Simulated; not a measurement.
# CaYb2: from a guess to a relaxed structure, part 2 of 3

The task: take a trial cell of CaYb2 to zero force and stress.

DFT PBE, scalar-relativistic, plane waves, PAW.

### 3 Coarse relaxation

Contents of input.yaml:

```yaml
crystal:
  lattice:
    - [0.0, 3.07220773, 3.07220773]
    - [3.07220773, 0.0, 3.07220773]
    - [3.07220773, 3.07220773, 0.0]
  atoms:
    - { symbol: Ca, position: [0.0, 0.0, 0.0] }
    - { symbol: Yb, position: [0.25, 0.25, 0.25] }
    - { symbol: Yb, position: [0.75, 0.75, 0.75] }
basis:
  ecutwfc: 420
kpoints:
  mp_grid: { grid: [6, 6, 6] }
hamiltonian:
  xc: pbe
scf:
  occupations: { method: gaussian, width: 0.1 }
  lower_state_search: "off"
output:
  forces: true
  stress: true
  eigenvalues: true
relax:
  adjacent_minimum: "off"
  f_tol: 0.04
  max_steps: 70
  cell: { stress_tol: 0.4 }
```

Command:

```
$ dft run input.yaml --threads 1 --pin off --max-ram 2048MiB --backend cpu --events-out ev --progress --plain --runs-dir out
```

What it wrote:

```text
Warning: RAYON_NUM_THREADS=1 ignored (pool sized by the plan → 1); use --threads N
Engine: dft, x86_64-unknown-linux-gnu
Pseudopotentials: kind: paw
Pseudopotential: Ca, paw, valence charge 10, recommended cutoff 420 eV (normal), Ca.paw
Pseudopotential: Yb, paw, valence charge 24, recommended cutoff 420 eV (normal), Yb.paw
Functional definition: PBE
  parameter kappa = 0.804
  parameter beta = 0.06672455060314922
  exchange = pbe_x(kappa = kappa, mu = beta*pi^2/3)
  correlation = pbe_c(beta = beta)
Crystal: 3 atoms, lattice volume = 57.994 Å³
Basis set: ecut = 420 eV, 1139 PW (Γ), exchange–correlation on 60×60×60 points (8 copies of the dense FFT grid, shifted against one another)
Bands: 35, of which v1, the nominal top of the filled ones, is band 29 counted from 1 (28 counted from 0)
Symmetry: 48 space group operations
Space group: Fm-3m (ITA 225), of the structure as read, at distance tolerance 3.9e-5 Å
k-points: 16 of 216
Non-local potential: Ca, projectors of the file, l = 0: 3, l = 1: 2, l = 2: 2
Non-local potential: Yb, projectors of the file, l = 0: 3, l = 1: 2, l = 2: 2, l = 3: 3
PAW form: soft (Blöchl's): semilocal exchange-correlation on the pseudo side does not see the compensation charge
PAW one-centre angular grid: Ca, 110 points (default); XC on 64 Gauss nodes
PAW one-centre angular grid: Yb, 590 points (default); XC on 64 Gauss nodes
Initial density: superposition of atomic densities (neutral atoms: chi_scale 0, normalization atom), corrected by the library's trained network
Initial wavefunctions: pseudopotential atomic-orbital guess
Functional: x = pbe(κ = 0.804, μ = 0.2195149727645171), c = pbe(β = 0.06672455060314922)
SCF iter   1: F=—  HF=-29400.133338 eV  |F-HF|=—  |Δ(HF+E_count)|=         —  Δρ=2.55e-2  dr2=3.24e-1  ethr=1.77e-3  ⟨swp⟩=7.4  Hψ=2781  notcnv=0
preconditioner: auto → none  [insulator: Δε(μ)=0.117 eV  Ē_g=10.459 eV  σ=0.100 eV  W_gap=0.58  n_scr=14 (ndim 8)  ℏωp=35.2 eV  f_vac=0.000  D(μ)=2.46/eV (n_scr^D=14)  ε∞_Penn≈12.3]
SCF iter   2: F=—  HF=-29400.092123 eV  |F-HF|=—  |Δ(HF+E_count)|=   4.12e-2  Δρ=1.15e-2  dr2=7.19e-2  ethr=5.58e-4  ⟨swp⟩=2.2  Hψ=1057  notcnv=0  defer=12
SCF iter   3: F=—  HF=-29400.084912 eV  |F-HF|=—  |Δ(HF+E_count)|=   7.21e-3  Δρ=1.84e-3  dr2=2.46e-3  ethr=1.24e-4  ⟨swp⟩=2.2  Hψ=850  notcnv=0  defer=13
SCF iter   4: F=—  HF=-29400.084239 eV  |F-HF|=—  |Δ(HF+E_count)|=   6.73e-4  Δρ=9.58e-4  dr2=5.58e-4  ethr=4.24e-6  ⟨swp⟩=2.1  Hψ=1021  notcnv=0  defer=13
SCF iter   5: F=—  HF=-29400.084178 eV  |F-HF|=—  |Δ(HF+E_count)|=   6.03e-5  Δρ=1.38e-4  dr2=6.31e-6  ethr=9.62e-7  ⟨swp⟩=2.1  Hψ=949  notcnv=0  defer=13
SCF iter   6: F=—  HF=-29400.084183 eV  |F-HF|=—  |Δ(HF+E_count)|=   5.18e-6  Δρ=4.66e-5  dr2=1.41e-6  ethr=1.09e-8  ⟨swp⟩=2.4  Hψ=1086  notcnv=0  defer=14
SCF iter   7: F=-29400.084183 eV  HF=-29400.084183 eV  |F-HF|=3.58e-8  |Δ(HF+E_count)|=   4.86e-7  Δρ=7.31e-6  dr2=3.75e-8  ethr=1.72e-10  ⟨swp⟩=10.3  Hψ=3873  notcnv=0
SCF 1 converged in 7 iterations: F = -29400.084183 eV  dr2 = 3.75e-8
relax step   1: F+E_penalty+E_count = -29400.08418297 eV  Δ(F+E_penalty+E_count) = +0.000e0 eV  max|allowed force component| = 1.388e-17 eV/Å  Δτ_max = 0.0000 Å  P = +35.030 GPa  Ω = 57.994 Å³  (7 SCF iters, dr2 threshold 1.00e-7 eV, accepted)
Crystal: 3 atoms, lattice volume = 66.896 Å³
Basis set: ecut = 420 eV, 1291 PW (Γ), exchange–correlation on 60×60×60 points (8 copies of the dense FFT grid, shifted against one another)
Initial density: handed on by an earlier stage of this run
Initial wavefunctions: those handed on with the density
iter 1 solved again at ethr=2.25e-3 eV; its pass at ethr=3.10e-3 eV (dr2=1.31e0 eV) is discarded
SCF iter   1: F=—  HF=-29401.888082 eV  |F-HF|=—  |Δ(HF+E_count)|=         —  Δρ=4.62e-2  dr2=1.29e0  ethr=2.25e-3  ⟨swp⟩=1.3  Hψ=3886  notcnv=0
preconditioner: auto → Kerker (q_TF=auto, 2.664 Å⁻¹)  [metal: Δε(μ)=0.054 eV  Ē_g=10.643 eV  σ=0.100 eV  W_gap=0.30  n_scr=14 (ndim 8)  ℏωp=32.7 eV  f_vac=0.000  D(μ)=2.03/eV (n_scr^D=14)]
SCF iter   2: F=—  HF=-29401.688909 eV  |F-HF|=—  |Δ(HF+E_count)|=   1.99e-1  Δρ=5.66e-3  dr2=3.11e-2  ethr=2.23e-3  ⟨swp⟩=3.1  Hψ=1048  notcnv=0
SCF iter   3: F=—  HF=-29401.668185 eV  |F-HF|=—  |Δ(HF+E_count)|=   2.07e-2  Δρ=4.77e-3  dr2=2.14e-2  ethr=5.36e-5  ⟨swp⟩=2.9  Hψ=1531  notcnv=0  defer=3
SCF iter   4: F=—  HF=-29401.661483 eV  |F-HF|=—  |Δ(HF+E_count)|=   6.70e-3  Δρ=2.35e-3  dr2=6.14e-3  ethr=3.68e-5  ⟨swp⟩=2.2  Hψ=906  notcnv=0  defer=3
SCF iter   5: F=—  HF=-29401.662624 eV  |F-HF|=—  |Δ(HF+E_count)|=   1.14e-3  Δρ=2.64e-3  dr2=4.25e-3  ethr=1.06e-5  ⟨swp⟩=2.8  Hψ=1052  notcnv=0  defer=3
SCF iter   6: F=—  HF=-29401.662156 eV  |F-HF|=—  |Δ(HF+E_count)|=   4.68e-4  Δρ=4.46e-4  dr2=2.02e-4  ethr=7.32e-6  ⟨swp⟩=1.9  Hψ=791  notcnv=0  defer=3
SCF iter   7: F=—  HF=-29401.662133 eV  |F-HF|=—  |Δ(HF+E_count)|=   2.32e-5  Δρ=1.49e-4  dr2=3.44e-5  ethr=3.48e-7  ⟨swp⟩=2.4  Hψ=956  notcnv=0  defer=3
SCF iter   8: F=—  HF=-29401.662122 eV  |F-HF|=—  |Δ(HF+E_count)|=   1.03e-5  Δρ=1.33e-4  dr2=1.31e-5  ethr=5.93e-8  ⟨swp⟩=2.4  Hψ=1012  notcnv=0  defer=3
SCF iter   9: F=-29401.662120 eV  HF=-29401.662120 eV  |F-HF|=1.08e-7  |Δ(HF+E_count)|=   2.25e-6  Δρ=1.15e-5  dr2=4.19e-8  ethr=5.17e-10  ⟨swp⟩=12.2  Hψ=4295  notcnv=0
SCF 2 converged in 9 iterations: F = -29401.662120 eV  dr2 = 4.19e-8
relax step   2: F+E_penalty+E_count = -29401.66212009 eV  Δ(F+E_penalty+E_count) = -1.578e0 eV  max|allowed force component| = 5.474e-17 eV/Å  Δτ_max = 0.0000 Å  P = +22.875 GPa  Ω = 66.896 Å³  energy of the carried Pulay correction = -1.962e-3 eV  (9 SCF iters, dr2 threshold 3.00e-7 eV, accepted)
Crystal: 3 atoms, lattice volume = 76.665 Å³
Basis set: ecut = 420 eV, 1459 PW (Γ), exchange–correlation on 60×60×60 points (8 copies of the dense FFT grid, shifted against one another)
iter 1 solved again at ethr=1.59e-3 eV; its pass at ethr=3.10e-3 eV (dr2=9.22e-1 eV) is discarded
SCF iter   1: F=—  HF=-29402.946742 eV  |F-HF|=—  |Δ(HF+E_count)|=         —  Δρ=3.66e-2  dr2=9.24e-1  ethr=1.59e-3  ⟨swp⟩=1.1  Hψ=4091  notcnv=0
preconditioner: auto → Kerker (q_TF=auto, 2.604 Å⁻¹)  [metal: Δε(μ)=0.037 eV  Ē_g=10.329 eV  σ=0.100 eV  W_gap=0.21  n_scr=14 (ndim 8)  ℏωp=30.6 eV  f_vac=0.000  D(μ)=4.87/eV (n_scr^D=58)]
SCF iter   2: F=—  HF=-29402.817476 eV  |F-HF|=—  |Δ(HF+E_count)|=   1.29e-1  Δρ=4.29e-3  dr2=1.68e-2  ethr=1.59e-3  ⟨swp⟩=3.4  Hψ=1194  notcnv=0
SCF iter   3: F=—  HF=-29402.804011 eV  |F-HF|=—  |Δ(HF+E_count)|=   1.35e-2  Δρ=3.87e-3  dr2=1.55e-2  ethr=2.89e-5  ⟨swp⟩=2.3  Hψ=1237  notcnv=0
SCF iter   4: F=—  HF=-29402.800584 eV  |F-HF|=—  |Δ(HF+E_count)|=   3.43e-3  Δρ=1.72e-3  dr2=3.42e-3  ethr=2.66e-5  ⟨swp⟩=2.1  Hψ=892  notcnv=0
SCF iter   5: F=—  HF=-29402.800943 eV  |F-HF|=—  |Δ(HF+E_count)|=   3.59e-4  Δρ=6.46e-4  dr2=4.17e-4  ethr=5.90e-6  ⟨swp⟩=2.2  Hψ=1009  notcnv=0
SCF iter   6: F=—  HF=-29402.800869 eV  |F-HF|=—  |Δ(HF+E_count)|=   7.35e-5  Δρ=3.38e-4  dr2=1.52e-4  ethr=7.19e-7  ⟨swp⟩=2.5  Hψ=1049  notcnv=0
SCF iter   7: F=—  HF=-29402.800835 eV  |F-HF|=—  |Δ(HF+E_count)|=   3.41e-5  Δρ=1.28e-4  dr2=1.93e-5  ethr=2.63e-7  ⟨swp⟩=2.0  Hψ=792  notcnv=0
SCF iter   8: F=—  HF=-29402.800831 eV  |F-HF|=—  |Δ(HF+E_count)|=   3.81e-6  Δρ=2.18e-5  dr2=7.99e-7  ethr=3.33e-8  ⟨swp⟩=2.4  Hψ=996  notcnv=0
SCF iter   9: F=-29402.800831 eV  HF=-29402.800831 eV  |F-HF|=1.64e-8  |Δ(HF+E_count)|=   4.28e-8  Δρ=5.21e-6  dr2=1.45e-8  ethr=5.17e-10  ⟨swp⟩=10.8  Hψ=3434  notcnv=0
SCF 3 converged in 9 iterations: F = -29402.800831 eV  dr2 = 1.45e-8
relax step   3: F+E_penalty+E_count = -29402.80083113 eV  Δ(F+E_penalty+E_count) = -1.139e0 eV  max|allowed force component| = 2.313e-17 eV/Å  Δτ_max = 0.0000 Å  P = +15.929 GPa  Ω = 76.665 Å³  energy of the carried Pulay correction = -3.820e-3 eV  (9 SCF iters, dr2 threshold 3.00e-7 eV, accepted)
[... from here on, the SCF cycles and remarks between the steps are left out ...]
relax step   4: F+E_penalty+E_count = -29403.71896372 eV  Δ(F+E_penalty+E_count) = -9.181e-1 eV  max|allowed force component| = 7.324e-18 eV/Å  Δτ_max = 0.0000 Å  P = +10.635 GPa  Ω = 87.627 Å³  energy of the carried Pulay correction = -5.614e-3 eV  (10 SCF iters, dr2 threshold 3.00e-7 eV, accepted)
relax step   5: F+E_penalty+E_count = -29404.22693071 eV  Δ(F+E_penalty+E_count) = -5.080e-1 eV  max|allowed force component| = 7.854e-18 eV/Å  Δτ_max = 0.0000 Å  P = +3.198 GPa  Ω = 99.277 Å³  energy of the carried Pulay correction = -7.255e-3 eV  (9 SCF iters, dr2 threshold 3.00e-7 eV, accepted)
relax step   6: F+E_penalty+E_count = -29404.26272573 eV  Δ(F+E_penalty+E_count) = -3.580e-2 eV  max|allowed force component| = 1.947e-17 eV/Å  Δτ_max = 0.0000 Å  P = -1.372 GPa  Ω = 105.288 Å³  energy of the carried Pulay correction = -8.015e-3 eV  (8 SCF iters, dr2 threshold 3.00e-7 eV, accepted)
relax step   7: F+E_penalty+E_count = -29404.27012914 eV  Δ(F+E_penalty+E_count) = -7.403e-3 eV  max|allowed force component| = 1.600e-17 eV/Å  Δτ_max = 0.0000 Å  P = +0.137 GPa  Ω = 103.408 Å³  energy of the carried Pulay correction = -7.783e-3 eV  (6 SCF iters, dr2 threshold 3.00e-7 eV, accepted)
relax step   8: F+E_penalty+E_count = -29404.64112628 eV  Δ(F+E_penalty+E_count) = -3.710e-1 eV  max|allowed force component| = 1.696e-17 eV/Å  Δτ_max = 0.0000 Å  P = +6.596 GPa  Ω = 103.408 Å³  stress off target by 6.60e0 GPa  SCF on the basis re-selected at this cell (its energy is not comparable with the rows above)  (9 SCF iters)
relax step   9: F+E_penalty+E_count = -29404.90916193 eV  Δ(F+E_penalty+E_count) = -2.680e-1 eV  max|allowed force component| = 2.660e-17 eV/Å  Δτ_max = 0.0000 Å  P = +4.825 GPa  Ω = 111.003 Å³  energy of the carried Pulay correction = -1.528e-3 eV  (10 SCF iters, dr2 threshold 3.00e-7 eV, accepted)
relax step  10: F+E_penalty+E_count = -29405.20847761 eV  Δ(F+E_penalty+E_count) = -2.993e-1 eV  max|allowed force component| = 2.544e-17 eV/Å  Δτ_max = 0.0000 Å  P = +2.459 GPa  Ω = 124.599 Å³  energy of the carried Pulay correction = -3.937e-3 eV  (12 SCF iters, dr2 threshold 3.00e-7 eV, accepted)
relax step  11: F+E_penalty+E_count = -29405.34750206 eV  Δ(F+E_penalty+E_count) = -1.390e-1 eV  max|allowed force component| = 3.315e-17 eV/Å  Δτ_max = 0.0000 Å  P = +0.718 GPa  Ω = 139.261 Å³  energy of the carried Pulay correction = -6.158e-3 eV  (13 SCF iters, dr2 threshold 3.00e-7 eV, accepted)
relax step  12: F+E_penalty+E_count = -29405.36287201 eV  Δ(F+E_penalty+E_count) = -1.537e-2 eV  max|allowed force component| = 2.082e-17 eV/Å  Δτ_max = 0.0000 Å  P = +0.032 GPa  Ω = 146.349 Å³  energy of the carried Pulay correction = -7.117e-3 eV  (13 SCF iters, dr2 threshold 3.00e-7 eV, accepted)
Basis set: ecut = 420 eV, 2837 PW (Γ), exchange–correlation on 80×80×80 points (8 copies of the dense FFT grid, shifted against one another)
iter 1 solved again at ethr=4.51e-6 eV; its pass at ethr=3.10e-3 eV (dr2=2.61e-3 eV) is discarded
SCF iter   1: F=—  HF=-29405.378495 eV  |F-HF|=—  |Δ(HF+E_count)|=         —  Δρ=6.58e-4  dr2=9.13e-5  ethr=4.51e-6  ⟨swp⟩=3.1  Hψ=4566  notcnv=0
preconditioner: auto → LDOS  [metal: Δε(μ)=0.033 eV  Ē_g=1.521 eV  σ=0.100 eV  W_gap=0.19  n_scr=26 (ndim 8)  ℏωp=17.9 eV  f_vac=0.040  D(μ)=5.10/eV (n_scr^D=50)  β→1.0]
SCF iter   2: F=—  HF=-29405.378560 eV  |F-HF|=—  |Δ(HF+E_count)|=   6.44e-5  Δρ=2.95e-4  dr2=9.69e-5  ethr=1.57e-7  ⟨swp⟩=2.6  Hψ=1063  notcnv=0
SCF iter   3: F=—  HF=-29405.378562 eV  |F-HF|=—  |Δ(HF+E_count)|=   1.93e-6  Δρ=1.97e-4  dr2=4.29e-5  ethr=1.57e-7  ⟨swp⟩=2.0  Hψ=825  notcnv=0
SCF iter   4: F=—  HF=-29405.378566 eV  |F-HF|=—  |Δ(HF+E_count)|=   4.68e-6  Δρ=2.96e-4  dr2=1.25e-4  ethr=7.40e-8  ⟨swp⟩=2.9  Hψ=1178  notcnv=0
SCF iter   5: F=—  HF=-29405.378554 eV  |F-HF|=—  |Δ(HF+E_count)|=   1.24e-5  Δρ=1.16e-4  dr2=2.13e-5  ethr=7.40e-8  ⟨swp⟩=2.2  Hψ=815  notcnv=0
SCF iter   6: F=—  HF=-29405.378552 eV  |F-HF|=—  |Δ(HF+E_count)|=   1.89e-6  Δρ=1.49e-5  dr2=3.40e-7  ethr=3.68e-8  ⟨swp⟩=1.1  Hψ=561  notcnv=0
SCF iter   7: F=—  HF=-29405.378551 eV  |F-HF|=—  |Δ(HF+E_count)|=   7.09e-7  Δρ=3.52e-6  dr2=2.50e-8  ethr=5.86e-10  ⟨swp⟩=2.3  Hψ=1050  notcnv=0
SCF iter   8: F=—  HF=-29405.378551 eV  |F-HF|=—  |Δ(HF+E_count)|=   1.09e-8  Δρ=6.20e-6  dr2=5.76e-8  ethr=4.31e-11  ⟨swp⟩=2.2  Hψ=1019  notcnv=0
SCF iter   9: F=—  HF=-29405.378551 eV  |F-HF|=—  |Δ(HF+E_count)|=   6.53e-9  Δρ=2.85e-6  dr2=1.23e-8  ethr=4.31e-11  ⟨swp⟩=2.1  Hψ=909  notcnv=0
SCF iter  10: F=-29405.378551 eV  HF=-29405.378551 eV  |F-HF|=5.06e-10  |Δ(HF+E_count)|=   1.42e-9  Δρ=7.13e-7  dr2=7.72e-10  ethr=3.31e-12  ⟨swp⟩=4.8  Hψ=2753  notcnv=0
SCF 13 converged in 10 iterations: F = -29405.378551 eV  dr2 = 7.72e-10
relax step  13: F+E_penalty+E_count = -29405.37855140 eV  Δ(F+E_penalty+E_count) = -1.568e-2 eV  max|allowed force component| = 3.084e-17 eV/Å  Δτ_max = 0.0000 Å  P = +0.173 GPa  Ω = 146.349 Å³  stress off target by 1.73e-1 GPa  SCF on the basis re-selected at this cell (its energy is not comparable with the rows above)  (10 SCF iters)
basis re-selected at this cell: Δ(F+E_penalty+E_count) = -1.568e-2 eV, ΔP = +0.141 GPa vs the last step (what re-selecting the basis moved, of the pressure what is left beyond the Pulay correction that the steps carried, after the strain that the cell walked since its last selection, with what the two solves' SCF thresholds leave and, on support functions, any second-order correction that the steps lacked; it is no measure of the basis error at this ecutwfc). The dense FFT grid was sized anew with the basis: this SCF ran on 40×40×40 points, the steps before it on 36×36×36, so part of this shift can come from that change (see relax.cell in the input reference). This SCF's stress stands 1.73e-1 GPa from its target on what of the cell is left free (relax.cell.stress_tol is 4.00e-1 GPa) and its largest allowed force component is 3.08e-17 eV/Å (relax.f_tol is 4.00e-2 eV/Å): within both
SCF converged after 10 iterations
Free energy (F): -29405.378551 eV
Harris-Foulkes:  -29405.378551 eV  (|F-HF|=5.06e-10)
Internal energy: -29405.353109 eV  (E = F + TS)
E sigma→0 (E₀):  -29405.365830 eV
Entropy (-TS):   -0.025443 eV (-8.481 meV/atom)
Fermi energy:    6.050729 eV
--- Per-component energies (eV) ---
  E_band       = -385.636762
  E_kinetic    = 973.666353
  E_local      = -15564.366503  (includes V_loc(G=0)·N_el)
  E_nonlocal   = 1182.997080
  E_hartree    = 6718.853445
  E_xc         = -456.417454
  E_vxc        = -567.997335  (∫ρ·V_xc dr)
  E_paw        = -15576.537251  (= ΣΔE_a)
  E_vpaw       = 152.360876  (= ΣTr[D̂ρ^β])
  E_aug_tail   = -0.000000  (compensation charges beyond the density's cutoff)
  E_ewald      = -6683.548778
  E_smearing   = -0.025443  (= −TS)
  E_closure    = -0.000000  (closes the sum)
  Σ components = -29405.378551   (vs F -29405.378551, Δ=0.00e0)
--- Forces (eV/Å), atoms counted from 1 ---
  atom   1  Ca     0.00000000    -0.00000000    -0.00000000
  atom   2  Yb    -0.00000000    -0.00000000    -0.00000000
  atom   3  Yb     0.00000000     0.00000000     0.00000000
  max |Σ_I F_I| component: 1.85e-17 eV/Å
--- Stress (GPa, compression-positive) ---
        0.172873       0.000000       0.000000
        0.000000       0.172873       0.000000
        0.000000       0.000000       0.172873
  P = ⅓ Tr σ = 0.1729 GPa (1.729 kbar)
--- Band table (eV; the first three rows and the last of 16) ---
  k-point 0: bands = ["-45.7301", "-45.7275", "-35.8911", "-18.1758", "-18.1758", "-18.1758", "-18.1385", "-18.1385", "-18.1385", "-16.9031", "-16.9031", "-16.9031", "1.9194", "5.7263", "5.7321", "5.7321", "5.7321", "5.7402", "5.7402", "5.7402", "5.7429", "5.7429", "5.7429", "5.7613", "5.7652", "5.7652", "5.7652", "6.4357", "6.4357", "6.6888", "6.6888", "6.6888", "7.1719", "7.1719", "7.1719"]
  k-point 1: bands = ["-45.7299", "-45.7276", "-35.8911", "-18.1748", "-18.1735", "-18.1735", "-18.1412", "-18.1412", "-18.1397", "-16.9036", "-16.9027", "-16.9027", "2.1377", "5.7192", "5.7249", "5.7339", "5.7339", "5.7351", "5.7351", "5.7390", "5.7418", "5.7418", "5.7420", "5.7573", "5.7582", "5.7582", "5.7637", "6.2502", "6.4880", "6.4880", "6.7709", "6.7709", "6.8897", "7.1832", "7.1832"]
  k-point 2: bands = ["-45.7295", "-45.7281", "-35.8911", "-18.1691", "-18.1674", "-18.1674", "-18.1483", "-18.1483", "-18.1459", "-16.9044", "-16.9019", "-16.9019", "2.7640", "5.0376", "5.7042", "5.7255", "5.7255", "5.7358", "5.7358", "5.7379", "5.7399", "5.7399", "5.7467", "5.7490", "5.7490", "5.7516", "5.7593", "5.7615", "6.5840", "6.5840", "6.7619", "6.9100", "6.9100", "7.3102", "7.3102"]
  k-point 15: bands = ["-45.7290", "-45.7286", "-35.8911", "-18.1890", "-18.1834", "-18.1732", "-18.1451", "-18.1300", "-18.1278", "-16.9060", "-16.9017", "-16.8996", "4.1363", "4.7588", "4.7674", "5.6045", "5.7053", "5.7162", "5.7229", "5.7294", "5.7294", "5.7310", "5.7392", "5.7471", "5.7514", "5.7625", "5.7684", "5.7687", "5.7706", "5.7721", "7.0333", "7.2086", "7.2295", "7.6540", "7.8577"]
--- Relaxed structure (11 steps of the walk, 11 accepted, 2 SCFs on fresh bases) ---
  F+E_penalty+E_count = -29405.37855140 eV   max|allowed force component| = 3.084e-17 eV/Å   (the final SCF, on the basis selected at the relaxed cell)
  cell:  # Å, volume = 146.3486 Å³
    - [-4.139990068448331e-33, 4.182663124562421, 4.182663124562421]
    - [4.182663124562421, -1.3630117270789049e-33, 4.182663124562421]
    - [4.182663124562421, 4.182663124562421, -3.948913325494081e-34]
  atoms:
    - { symbol: Ca, position: [-3.1856939962692547e-34, 3.719732314240577e-34, 2.5377193411941287e-34] }
    - { symbol: Yb, position: [0.25000000000000006, 0.25000000000000006, 0.25000000000000006] }
    - { symbol: Yb, position: [0.7500000000000001, 0.7500000000000001, 0.7500000000000001] }
```

Run time: 17 s. Hardware: 1 thread of AMD EPYC 9R45 (Zen 5), shared host; peak memory 0.5 GiB.

The steps of the relaxation:

| step | energy from step 1 (eV/cell) | largest force component (eV/Å) | pressure (GPa) | volume (Å³) |
| --- | --- | --- | --- | --- |
| 1 | 0.0000 | 0.0000 | 35.03 | 57.99 |
| 2 | -1.5779 | 0.0000 | 22.87 | 66.90 |
| 3 | -2.7166 | 0.0000 | 15.93 | 76.66 |
| 4 | -3.6348 | 0.0000 | 10.63 | 87.63 |
| 5 | -4.1427 | 0.0000 | 3.20 | 99.28 |
| 6 | -4.1785 | 0.0000 | -1.37 | 105.29 |
| 7 | -4.1859 | 0.0000 | 0.14 | 103.41 |
| 8 | -4.5569 | 0.0000 | 6.60 | 103.41 |
| 9 | -4.8250 | 0.0000 | 4.82 | 111.00 |
| 10 | -5.1243 | 0.0000 | 2.46 | 124.60 |
| 11 | -5.2633 | 0.0000 | 0.72 | 139.26 |
| 12 | -5.2787 | 0.0000 | 0.03 | 146.35 |
| 13 | -5.2944 | 0.0000 | 0.17 | 146.35 |

Step 1 is the start. Steps 8, 13 each repeat the geometry before them on a plane-wave basis chosen anew, so the energy can jump there without any move.

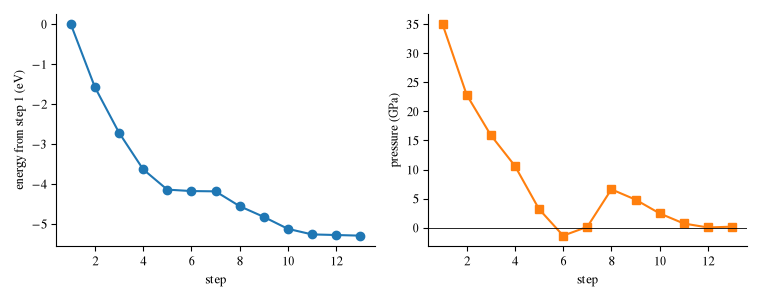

Energy and pressure along the relaxation.

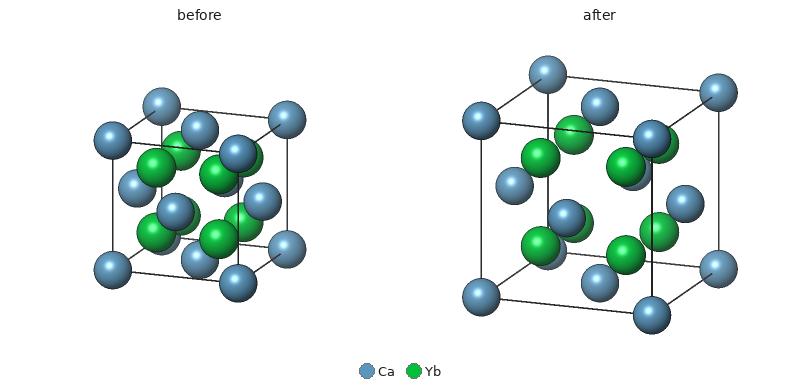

Before and after, at one scale.

Lengths and angles in the start's conventional setting:

|  | before | after | change |
| --- | --- | --- | --- |
| a (Å) | 6.144 | 8.365 | +36.1 % |
| b (Å) | 6.144 | 8.365 | +36.1 % |
| c (Å) | 6.144 | 8.365 | +36.1 % |
| volume (Å³/atom) | 19.33 | 48.78 | +152.4 % |
| shortest distance (Å) | 2.661 | 3.622 | +36.1 % |
| space group (0.01 Å) | Fm-3m | Fm-3m | same |

Forces and stress were held to the start's 48 operations: a distortion of lower symmetry was not tested.

[end of part 2 of 3]
